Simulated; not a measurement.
## Single-point calculation of Br

- system: Br (Fd-3m, 2 atoms in the cell)
- method: DFT, PBEsol, plane waves, norm-conserving potentials

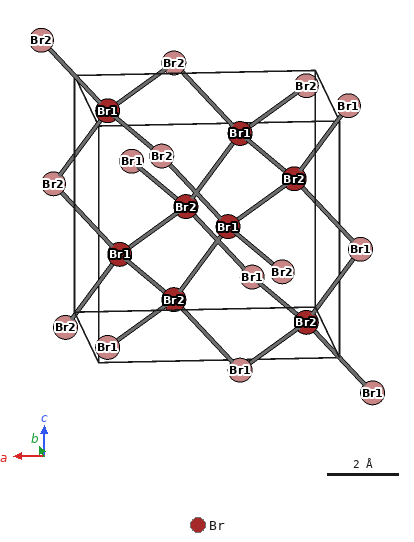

**Figure 1.** The input geometry (ball-and-stick view of the cell 4 times as large as that of the calculation, set on its symmetry axes, seen at an oblique angle; neighbours outside the cell are drawn fainter; atoms are numbered from 1 in the order of the input). An atom can appear more than once, as a periodic image. Near neighbours in the periodic cell (some may lie outside the picture): Br has 4 Br at 2.97 Å.

Input file:
```yaml
crystal:
  lattice:
    - [0.0, 3.4264276417, 3.4264276417]
    - [3.4264276417, 0.0, 3.4264276417]
    - [3.4264276417, 3.4264276417, 0.0]
  atoms:
    - { symbol: Br, position: [-0.125, -0.125, -0.125] }
    - { symbol: Br, position: [0.125, 0.125, 0.125] }
kpoints:
  mp_grid: { grid: [11, 11, 11] }
scf:
  occupations: { method: fermi_dirac, width: 0.1 }
  max_iter: "yes please"
hamiltonian:
  xc: pbesol
  pseudopotentials: { kind: nc }
output:
  forces: true
  stress: true
  eigenvalues: true
```

Command:
```bash
dft run input.yaml --threads 1 --pin off --max-ram 2048MiB --backend cpu --events-out ev --progress --plain --runs-dir out
```

The program's output:
```
Error: YAML parse error: error: line 13 column 13: invalid u64
  --> <input>:13:13
   |
11 | scf:
12 |   occupations: { method: fermi_dirac, width: 0.1 }
13 |   max_iter: "yes please"
   |             ^ invalid u64
14 | hamiltonian:
15 |   xc: pbesol
   |
```

What the run reported:

```json
{"quantity": "outcome", "value": "refused by the program"}
{"quantity": "space group (tolerance 0.01 Å)", "value": "Fd-3m (227)"}
{"quantity": "hardware", "value": "1 thread of AMD EPYC (Zen 3), 64 GiB of memory available, shared host"}
```

The input was spoiled on purpose: a value of the wrong type. The program refused the input: “YAML parse error: error: line 13 column 13: invalid u64 --> <input>:13:13 | 11 | scf: 12 | occupations: { method: fermi_dirac, width: 0.1 } 13 | max_iter: "yes please" | ^ invalid u64 14 | hamiltonian: 15 | xc: pbesol |”

The run behind this (2 atoms in its input) lasted 0.05 s of wall time on one thread of AMD EPYC 7R43 (Zen 3). The machine was shared, so the time is rough. The program was a development build.
